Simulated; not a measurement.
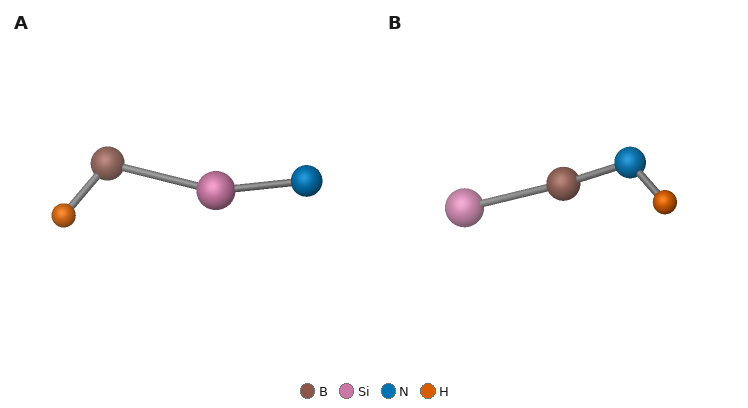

2 stationary structures of one formula. The species has charge −1 and is a spin singlet. Geometries: PBE0-D4/def2-TZVPD. Electronic energies: PBE0-D4/def2-TZVPPD, without zero-point energy. No frequency run is at hand to confirm each as a minimum.

Rank them by energy, lowest first.

B is lowest; A lies 58.7 kcal/mol above it.

Of two timed runs behind this (PBE0-D4/def2-TZVPPD), the shorter needed 1.2 s of wall time and the longer 1.4 s, on 2 threads of Arm Neoverse V2. Shared hosts; development build.
